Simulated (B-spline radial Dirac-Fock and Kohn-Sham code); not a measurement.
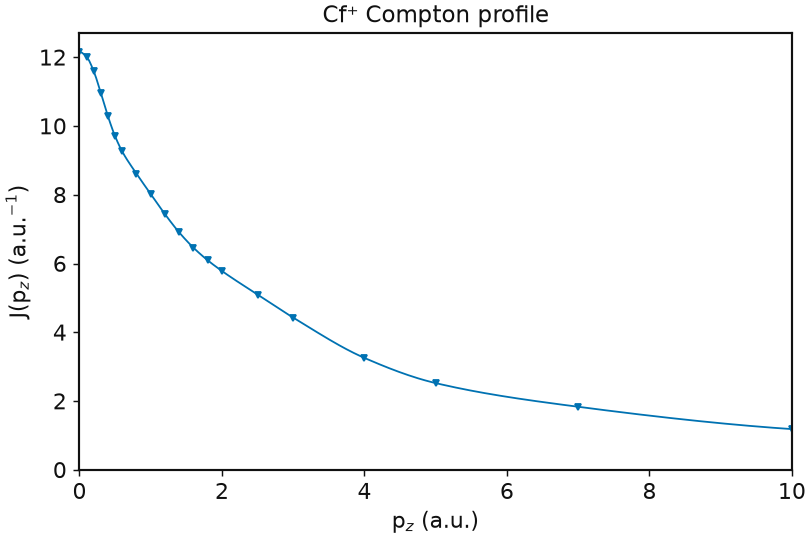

The total Compton profile J(pz). System: californium in charge state +1 (Cf⁺) ([Rn] 5f9 7s1 7p1), which is not the ground configuration. The calculation used the impulse approximation on the Dirac–Fock momentum density (average of configuration) (a B-spline radial atomic code).

Question: What is the area under the whole profile, from −∞ to ∞?

Answer: 97, the number of electrons.

Question: What is the peak value?

Answer: J(0) = 12.2 a.u.⁻¹.

Question: What is the half width at half maximum?

Answer: About 1.8 a.u.
